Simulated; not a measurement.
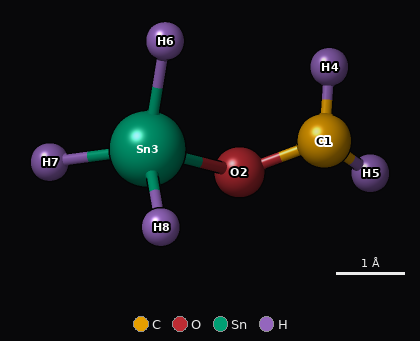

*The structure as given in the input (ball-and-stick view, seen at a tilt; atoms are numbered from 1 in the order of the input). Sticks mark near contacts.*

Bond lengths as drawn: C–H 1.10 Å, C–O 1.35 Å, H–Sn 1.70 Å and O–Sn 1.99 Å.

# Geometry relaxation of CH$_{5}$OSn

The run: geometry relaxation of CH$_{5}$OSn, multiplicity 2. Method and program: B3LYP/def2-SVP, UKS, core potentials def2-SVP.

Figures and captions count atoms from 1; the log counts them from 0 in places.

The program's output:
```
The last accepted step is kept in runs//last_step.txt (removed where the run ends without a failure and the disk answers)
Functional definition: B3LYP
  name "B3LYP"
  parameter a0 = 0.2
  parameter ax = 0.72
  parameter ac = 0.81
  exchange = (1 - a0 - ax)*slater_x + ax*b88_x + a0*exact_x
  correlation = (1 - ac)*vwn_rpa_c + ac*lyp_c
946 factors; integrals over basis functions are off by at most 4.3e-4 eV
mean field evaluation 1: about -8989.8723 eV, gradient 3.0e1 eV
mean field evaluation 2: about -8978.3617 eV, gradient 6.1e1 eV
mean field evaluation 4: about -8993.8801 eV, gradient 3.4e0 eV
mean field evaluation 8: about -8993.9564 eV, gradient 7.4e-2 eV
mean field evaluation 16: about -8993.9565 eV, gradient 4.1e-5 eV
mean field -8993.95648741 eV, -330.5218045895 hartree, gradient 4.1e-5 eV, S^2 0.752986; 0 other end points of the search recorded, 0 dependent functions left out
the calculation of the forces begins
reference -8993.95673907 eV, -330.5218138380 hartree; 21, 20 occupied and 58, 59 virtual orbitals, 946 factors
relax step   1: F+E_penalty+E_count = -8993.95648741 eV  Δ(F+E_penalty+E_count) = +0.000e0 eV  max|allowed force component| = 1.068e0 eV/Å  Δτ_max = 0.0000 Å  (28 SCF iters, accepted)
these checks for a lower state are left out or cut short: starts, cluster_reference, orbital_swaps, neighbouring_geometries, increment
946 factors; integrals over basis functions are off by at most 5.4e-4 eV
mean field -8994.08129873 eV, -330.5263913212 hartree, gradient 1.6e-5 eV, S^2 0.753351; 0 other end points of the search recorded, 0 dependent functions left out
the calculation of the forces begins
reference -8994.08155462 eV, -330.5264007248 hartree; 21, 20 occupied and 58, 59 virtual orbitals, 946 factors
relax step   2: F+E_penalty+E_count = -8994.08129873 eV  Δ(F+E_penalty+E_count) = -1.248e-1 eV  max|allowed force component| = 8.944e-1 eV/Å  Δτ_max = 0.1474 Å  (31 SCF iters, accepted)
these checks for a lower state are left out or cut short: starts, cluster_reference, orbital_swaps, neighbouring_geometries, increment
946 factors; integrals over basis functions are off by at most 5.0e-4 eV
mean field -8994.10464995 eV, -330.5272494626 hartree, gradient 1.4e-5 eV, S^2 0.753429; 0 other end points of the search recorded, 0 dependent functions left out
the calculation of the forces begins
reference -8994.10490543 eV, -330.5272588512 hartree; 21, 20 occupied and 58, 59 virtual orbitals, 946 factors
relax step   3: F+E_penalty+E_count = -8994.10464995 eV  Δ(F+E_penalty+E_count) = -2.335e-2 eV  max|allowed force component| = 3.550e-1 eV/Å  Δτ_max = 0.0305 Å  (33 SCF iters, accepted)
these checks for a lower state are left out or cut short: starts, cluster_reference, orbital_swaps, neighbouring_geometries, increment
946 factors; integrals over basis functions are off by at most 5.1e-4 eV
mean field evaluation 32: about -8993.8771 eV, gradient 4.5e0 eV
mean field -8994.09850050 eV, -330.5270234743 hartree, gradient 1.9e-5 eV, S^2 0.753372; 0 other end points of the search recorded, 0 dependent functions left out
the calculation of the forces begins
reference -8994.09875466 eV, -330.5270328146 hartree; 21, 20 occupied and 58, 59 virtual orbitals, 946 factors
relax step   4: F+E_penalty+E_count = -8994.09850050 eV  Δ(F+E_penalty+E_count) = +6.149e-3 eV  max|allowed force component| = 6.547e-1 eV/Å  Δτ_max = 0.2000 Å  (30 SCF iters, rejected (line search))
these checks for a lower state are left out or cut short: starts, cluster_reference, orbital_swaps, neighbouring_geometries, increment
946 factors; integrals over basis functions are off by at most 4.9e-4 eV
mean field -8994.11079390 eV, -330.5274752487 hartree, gradient 2.6e-5 eV, S^2 0.753422; 0 other end points of the search recorded, 0 dependent functions left out
the calculation of the forces begins
reference -8994.11104892 eV, -330.5274846205 hartree; 21, 20 occupied and 58, 59 virtual orbitals, 946 factors
relax step   5: F+E_penalty+E_count = -8994.11079390 eV  Δ(F+E_penalty+E_count) = -6.144e-3 eV  max|allowed force component| = 1.449e-1 eV/Å  Δτ_max = 0.0999 Å  (30 SCF iters, accepted)
these checks for a lower state are left out or cut short: starts, cluster_reference, orbital_swaps, neighbouring_geometries, increment
946 factors; integrals over basis functions are off by at most 4.9e-4 eV
mean field -8994.11308479 eV, -330.5275594372 hartree, gradient 2.7e-5 eV, S^2 0.753426; 0 other end points of the search recorded, 0 dependent functions left out
the calculation of the forces begins
reference -8994.11333864 eV, -330.5275687659 hartree; 21, 20 occupied and 58, 59 virtual orbitals, 946 factors
relax step   6: F+E_penalty+E_count = -8994.11308479 eV  Δ(F+E_penalty+E_count) = -2.291e-3 eV  max|allowed force component| = 3.051e-2 eV/Å  Δτ_max = 0.0767 Å  (30 SCF iters, accepted)
these checks for a lower state are left out or cut short: starts, cluster_reference, orbital_swaps, neighbouring_geometries, increment
946 factors; integrals over basis functions are off by at most 5.0e-4 eV
mean field -8994.11160774 eV, -330.5275051568 hartree, gradient 2.5e-5 eV, S^2 0.753369; 0 other end points of the search recorded, 0 dependent functions left out
the calculation of the forces begins
reference -8994.11186086 eV, -330.5275144587 hartree; 21, 20 occupied and 58, 59 virtual orbitals, 946 factors
relax step   7: F+E_penalty+E_count = -8994.11160774 eV  Δ(F+E_penalty+E_count) = +1.477e-3 eV  max|allowed force component| = 9.444e-2 eV/Å  Δτ_max = 0.0801 Å  (30 SCF iters, rejected (line search))
these checks for a lower state are left out or cut short: starts, cluster_reference, orbital_swaps, neighbouring_geometries, increment
946 factors; integrals over basis functions are off by at most 5.0e-4 eV
mean field evaluation 64: about -8994.1139 eV, gradient 1.6e-4 eV
mean field -8994.11394397 eV, -330.5275910116 hartree, gradient 2.6e-5 eV, S^2 0.753406; 0 other end points of the search recorded, 0 dependent functions left out
the calculation of the forces begins
reference -8994.11419739 eV, -330.5276003247 hartree; 21, 20 occupied and 58, 59 virtual orbitals, 946 factors
relax step   8: F+E_penalty+E_count = -8994.11394397 eV  Δ(F+E_penalty+E_count) = -8.592e-4 eV  max|allowed force component| = 9.034e-3 eV/Å  Δτ_max = 0.0401 Å  (32 SCF iters, accepted)
these checks for a lower state are left out or cut short: starts, cluster_reference, orbital_swaps, neighbouring_geometries, increment
946 factors; integrals over basis functions are off by at most 5.1e-4 eV
mean field -8994.11441296 eV, -330.5276082465 hartree, gradient 2.6e-5 eV, S^2 0.753389; 0 other end points of the search recorded, 0 dependent functions left out
the calculation of the forces begins
reference -8994.11466566 eV, -330.5276175330 hartree; 21, 20 occupied and 58, 59 virtual orbitals, 946 factors
relax step   9: F+E_penalty+E_count = -8994.11441296 eV  Δ(F+E_penalty+E_count) = -4.690e-4 eV  max|allowed force component| = 7.705e-2 eV/Å  Δτ_max = 0.0732 Å  (30 SCF iters, accepted)
these checks for a lower state are left out or cut short: starts, cluster_reference, orbital_swaps, neighbouring_geometries, increment
946 factors; integrals over basis functions are off by at most 5.1e-4 eV
mean field -8994.11451598 eV, -330.5276120326 hartree, gradient 9.2e-6 eV, S^2 0.753392; 0 other end points of the search recorded, 0 dependent functions left out
the calculation of the forces begins
reference -8994.11476851 eV, -330.5276213128 hartree; 21, 20 occupied and 58, 59 virtual orbitals, 946 factors
relax step  10: F+E_penalty+E_count = -8994.11451598 eV  Δ(F+E_penalty+E_count) = -1.030e-4 eV  max|allowed force component| = 3.744e-2 eV/Å  Δτ_max = 0.0181 Å  (26 SCF iters, accepted)
these checks for a lower state are left out or cut short: starts, cluster_reference, orbital_swaps, neighbouring_geometries, increment
946 factors; integrals over basis functions are off by at most 5.1e-4 eV
mean field -8994.11461270 eV, -330.5276155868 hartree, gradient 1.7e-5 eV, S^2 0.753374; 0 other end points of the search recorded, 0 dependent functions left out
the calculation of the forces begins
reference -8994.11486514 eV, -330.5276248639 hartree; 21, 20 occupied and 58, 59 virtual orbitals, 946 factors
relax step  11: F+E_penalty+E_count = -8994.11461270 eV  Δ(F+E_penalty+E_count) = -9.671e-5 eV  max|allowed force component| = 2.662e-3 eV/Å  Δτ_max = 0.0045 Å  (26 SCF iters, accepted)
946 factors; integrals over basis functions are off by at most 5.1e-4 eV
mean field evaluation 96: about -8994.1146 eV, gradient 2.4e-2 eV
```

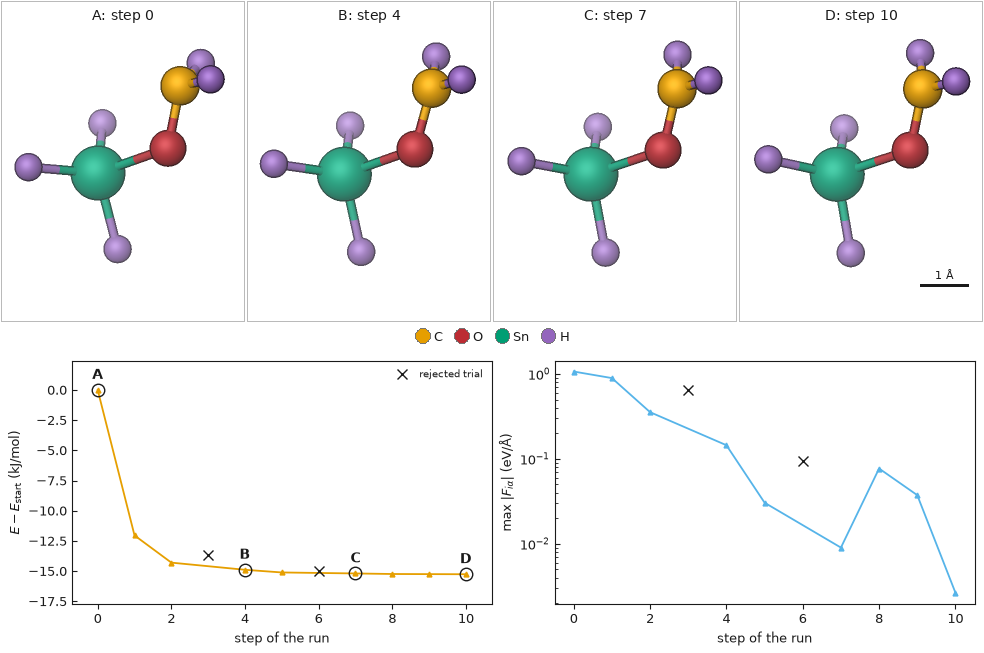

*Frames of the relaxation (ball-and-stick view, seen at a tilt) above the curves, on which the letters mark them (the first geometry is step 0 here and step 1 in the log).*

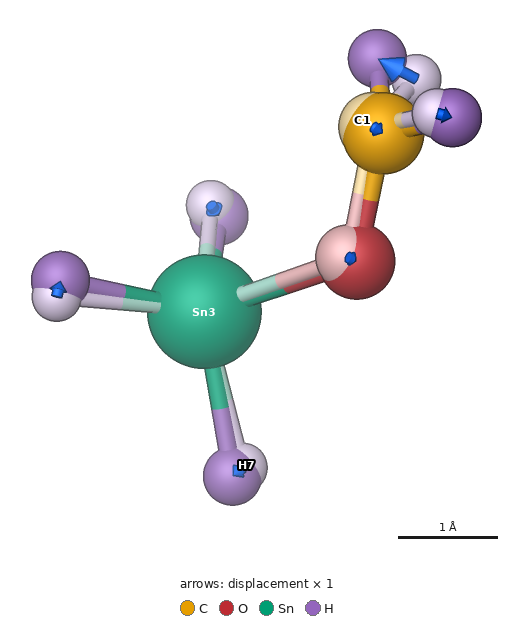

*Start (faint) and end (solid) with the displacements as blue arrows, at true length (ball-and-stick view, seen at a tilt). The two geometries are laid on each other by the best rigid fit.*

The atom that moves furthest after the best rigid fit is H4 (0.47 Å). Largest moves by element: H 0.47 Å, C 0.13 Å, O 0.11 Å, Sn 0.06 Å. Distances before and after: O2–Sn3 1.991 → 2.024 Å, Sn3–H6 1.705 → 1.719 Å, Sn3–H7 1.700 → 1.710 Å, C1–O2 1.354 → 1.350 Å. Among the angles that change: H4–C1–H5 110.9° → 118.9°, O2–C1–H4 113.4° → 119.6°, O2–C1–H5 109.7° → 115.0°. The energy falls by 15.3 kJ/mol in 10 geometry steps. The largest force component goes from 1.1 to 0.0027 eV/Å. The line search rejected the trial steps at points 3, 6 (counted from 0) and went back. (Atoms are counted from 1 in the order of the input.)

```
mean field -8994.11461270 eV, -330.5276155868 hartree, gradient 1.7e-5 eV, S^2 0.753374; 1 other end points of the search recorded, 0 dependent functions left out
the calculation of the forces begins
reference -8994.11486514 eV, -330.5276248639 hartree; 21, 20 occupied and 58, 59 virtual orbitals, 946 factors
Total energy: -8994.11486514 eV, -330.5276248639 hartree
Atom 0 at    -1.387844     0.489019     0.241083 Å, force    -0.002662     0.001504    -0.001592 eV/Å
Atom 1 at    -0.770119    -0.554741    -0.352587 Å, force     0.001372    -0.001776    -0.002143 eV/Å
Atom 2 at     1.243675    -0.752584    -0.294090 Å, force     0.000742     0.000653     0.001137 eV/Å
Atom 3 at    -1.051231     0.827621     1.233069 Å, force    -0.000239     0.001156     0.001307 eV/Å
Atom 4 at    -2.440367     0.623529    -0.034911 Å, force     0.001496    -0.000326     0.001392 eV/Å
Atom 5 at     1.703211    -0.563163     1.351860 Å, force     0.000476    -0.000548    -0.000391 eV/Å
Atom 6 at     1.475833    -2.337931    -0.892383 Å, force    -0.000056     0.000065    -0.000184 eV/Å
Atom 7 at     1.912142     0.467750    -1.300642 Å, force    -0.001130    -0.000728     0.000475 eV/Å
Dipole moment:     0.446300    -0.047514     0.078040 e Å
```

Trajectory as extended XYZ (Å, eV, eV/Å), 11 frames, from step=1 to step=11:
```
8
Properties=species:S:1:pos:R:3:forces:R:3 step=1 energy=-8993.95649
C    -1.2915    0.5661    0.2778   -0.7846  -1.0675   0.1807
O    -0.7360   -0.4634   -0.4050   -0.1256   0.2709  -0.3675
Sn    1.2393   -0.7015   -0.3197    0.5131  -0.2775   0.0626
H    -1.2588    0.4340    1.3693    0.3525   0.4789   0.3695
H    -2.3191    0.7246   -0.0661   -0.1752   0.5540  -0.2225
H     1.6901   -0.3903    1.2948    0.0776   0.0429   0.1721
H     1.4078   -2.3331   -0.7653    0.0690  -0.1805  -0.0552
H     1.9535    0.3631   -1.4344    0.0732   0.1788  -0.1397
8
Properties=species:S:1:pos:R:3:forces:R:3 step=2 energy=-8994.08130
C    -1.3818    0.5131    0.2709    0.2721  -0.4302   0.7575
O    -0.7541   -0.4616   -0.4434   -0.2004   0.2942   0.1356
Sn    1.2498   -0.7366   -0.3147    0.0782   0.0601  -0.0307
H    -1.1722    0.5524    1.3841   -0.1932   0.1054  -0.8944
H    -2.4073    0.7428   -0.0644    0.1887  -0.0285   0.0142
H     1.7177   -0.4314    1.3185   -0.0611  -0.0377  -0.0716
H     1.4712   -2.3743   -0.7945   -0.0504   0.1214   0.0277
H     1.9620    0.3950   -1.4050   -0.0339  -0.0847   0.0616
8
Properties=species:S:1:pos:R:3:forces:R:3 step=3 energy=-8994.10465
C    -1.3806    0.4873    0.2824    0.1071  -0.1786   0.2262
O    -0.7496   -0.4736   -0.4379   -0.1418   0.1942   0.1047
Sn    1.2552   -0.7223   -0.3161   -0.0131  -0.0320   0.0017
H    -1.1547    0.5722    1.3689   -0.0755   0.0265  -0.3550
H    -2.3955    0.7334   -0.0626    0.0942  -0.0229   0.0240
H     1.6898   -0.4369    1.3224    0.0040   0.0060  -0.0093
H     1.4501   -2.3525   -0.7976    0.0180  -0.0093  -0.0087
H     1.9706    0.3919   -1.4081    0.0071   0.0161   0.0165
8
Properties=species:S:1:pos:R:3:forces:R:3 step=4 energy=-8994.09850 accepted=F
C    -1.4100    0.4884    0.2699   -0.3899   0.5601   0.3802
O    -0.7338   -0.4537   -0.3858    0.2590  -0.6547  -0.4340
Sn    1.2605   -0.7454   -0.3082    0.0726   0.0992   0.0398
H    -1.1176    0.7567    1.3013   -0.0796  -0.0170  -0.1155
H    -2.4589    0.6071   -0.0466    0.1565   0.0248   0.1176
H     1.7203   -0.5186    1.3327    0.0074  -0.0207   0.0089
H     1.4430   -2.3530   -0.8649   -0.0318   0.0152   0.0054
H     1.9817    0.4179   -1.3469    0.0060  -0.0070  -0.0024
8
Properties=species:S:1:pos:R:3:forces:R:3 step=5 energy=-8994.11079
C    -1.3920    0.4848    0.2737    0.0266   0.0210   0.1321
O    -0.7540   -0.4829   -0.4191   -0.0236  -0.0221  -0.0134
Sn    1.2505   -0.7341   -0.3124    0.0308   0.0163   0.0022
H    -1.1221    0.6589    1.3317   -0.0432  -0.0013  -0.1449
H    -2.4213    0.6845   -0.0512    0.0351  -0.0037   0.0204
H     1.7004   -0.4700    1.3255   -0.0130  -0.0127   0.0114
H     1.4506   -2.3532   -0.8282   -0.0003   0.0042  -0.0042
H     1.9731    0.4115   -1.3687   -0.0125  -0.0018  -0.0036
8
Properties=species:S:1:pos:R:3:forces:R:3 step=6 energy=-8994.11309
C    -1.3796    0.4805    0.2619   -0.0151  -0.0022  -0.0147
O    -0.7670   -0.5278   -0.3963    0.0001   0.0284   0.0305
Sn    1.2444   -0.7395   -0.3044    0.0033  -0.0064  -0.0121
H    -1.0826    0.7142    1.2962    0.0094  -0.0011  -0.0063
H    -2.4120    0.6784   -0.0484   -0.0136  -0.0013  -0.0017
H     1.6807   -0.4999    1.3414    0.0041  -0.0031  -0.0090
H     1.4680   -2.3444   -0.8507    0.0146  -0.0124  -0.0027
H     1.9333    0.4380   -1.3484   -0.0029  -0.0020   0.0161
8
Properties=species:S:1:pos:R:3:forces:R:3 step=7 energy=-8994.11161 accepted=F
C    -1.3918    0.4964    0.2518    0.0770  -0.0077   0.0315
O    -0.7689   -0.5228   -0.3773   -0.0263  -0.0944  -0.0642
Sn    1.2402   -0.7586   -0.3053    0.0223   0.0715   0.0323
H    -1.0661    0.7850    1.2624    0.0001   0.0241   0.0189
H    -2.4409    0.6439   -0.0270   -0.0254  -0.0048  -0.0225
H     1.6828   -0.5385    1.3398    0.0094  -0.0131   0.0286
H     1.5059   -2.3511   -0.8743   -0.0673   0.0155  -0.0003
H     1.9241    0.4454   -1.3186    0.0103   0.0090  -0.0243
8
Properties=species:S:1:pos:R:3:forces:R:3 step=8 energy=-8994.11394
C    -1.3839    0.4844    0.2560   -0.0060   0.0008  -0.0044
O    -0.7672   -0.5335   -0.3825   -0.0029   0.0080   0.0090
Sn    1.2447   -0.7441   -0.3022    0.0037  -0.0046  -0.0011
H    -1.0755    0.7498    1.2792    0.0042   0.0026  -0.0040
H    -2.4232    0.6602   -0.0451   -0.0036  -0.0024  -0.0002
H     1.6900   -0.5194    1.3433    0.0019  -0.0036  -0.0033
H     1.4710   -2.3439   -0.8637    0.0047  -0.0019  -0.0010
H     1.9293    0.4460   -1.3336   -0.0019   0.0012   0.0049
8
Properties=species:S:1:pos:R:3:forces:R:3 step=9 energy=-8994.11441
C    -1.3877    0.4894    0.2444    0.0119   0.0034   0.0437
O    -0.7694   -0.5496   -0.3586   -0.0079   0.0157   0.0157
Sn    1.2440   -0.7515   -0.2956    0.0025  -0.0015  -0.0014
H    -1.0575    0.8128    1.2465   -0.0291  -0.0242  -0.0771
H    -2.4379    0.6316   -0.0400    0.0286   0.0001   0.0170
H     1.7024   -0.5559    1.3502   -0.0015   0.0001  -0.0048
H     1.4778   -2.3402   -0.8867   -0.0050   0.0081   0.0026
H     1.9137    0.4629   -1.3088    0.0004  -0.0017   0.0043
8
Properties=species:S:1:pos:R:3:forces:R:3 step=10 energy=-8994.11452
C    -1.3887    0.4853    0.2430   -0.0037   0.0374   0.0059
O    -0.7699   -0.5536   -0.3566    0.0037  -0.0203  -0.0078
Sn    1.2438   -0.7520   -0.2945   -0.0075   0.0117   0.0027
H    -1.0498    0.8234    1.2340    0.0016  -0.0022   0.0089
H    -2.4398    0.6268   -0.0341   -0.0016  -0.0123  -0.0050
H     1.7012   -0.5597    1.3512    0.0010  -0.0007   0.0061
H     1.4745   -2.3370   -0.8900    0.0047  -0.0184  -0.0068
H     1.9139    0.4662   -1.3016    0.0018   0.0047  -0.0040
8
Properties=species:S:1:pos:R:3:forces:R:3 step=11 energy=-8994.11461
C    -1.3878    0.4890    0.2411   -0.0027   0.0015  -0.0016
O    -0.7701   -0.5547   -0.3526    0.0014  -0.0018  -0.0021
Sn    1.2437   -0.7526   -0.2941    0.0007   0.0007   0.0011
H    -1.0512    0.8276    1.2331   -0.0002   0.0012   0.0013
H    -2.4404    0.6235   -0.0349    0.0015  -0.0003   0.0014
H     1.7032   -0.5632    1.3519    0.0005  -0.0005  -0.0004
H     1.4758   -2.3379   -0.8924   -0.0001   0.0001  -0.0002
H     1.9121    0.4677   -1.3006   -0.0011  -0.0007   0.0005
```

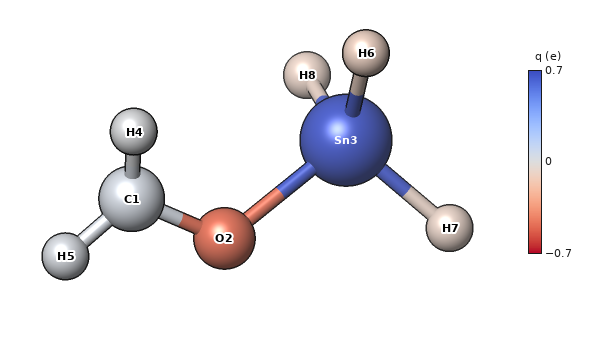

*Mulliken charges, as the colour of each atom (ball-and-stick view, seen at a tilt; atoms are numbered from 1 in the order of the input).*

By element: C +0.04, O −0.47, Sn +0.67 and H −0.09 to +0.02 e.

The run was set up as follows.

Input:
```yaml
crystal:
  periodic: [false, false, false]
  atoms:
    - {symbol: C, position_ang: [-1.291500, 0.566100, 0.277800]}
    - {symbol: O, position_ang: [-0.736000, -0.463400, -0.405000]}
    - {symbol: Sn, position_ang: [1.239300, -0.701500, -0.319700]}
    - {symbol: H, position_ang: [-1.258800, 0.434000, 1.369300]}
    - {symbol: H, position_ang: [-2.319100, 0.724600, -0.066100]}
    - {symbol: H, position_ang: [1.690100, -0.390300, 1.294800]}
    - {symbol: H, position_ang: [1.407800, -2.333100, -0.765300]}
    - {symbol: H, position_ang: [1.953500, 0.363100, -1.434400]}
basis:
  gaussian: {orbitals: def2-SVP}
magnetization: {spin_polarized: true, initial_magnetization: 1}
hamiltonian: {xc: {name: B3LYP}}
relax: {}
```

Command:
```bash
dft run job.yaml --threads 1 --pin off --max-ram 3480MiB --events-out events.jsonl --progress --plain --runs-dir runs
```

Key numbers:

```csv
quantity,value
outcome,converged
total energy,−330.527625 hartree
basis functions,79
largest force,0.003 eV/Å
⟨S²⟩,0.753
SCF solution under orbital rotations,stable
dipole moment,2.19 D
hardware,"1 thread of Arm Neoverse V2, 24 GiB of memory available, shared host"
wall time,56 s
peak memory,0.21 GiB
```
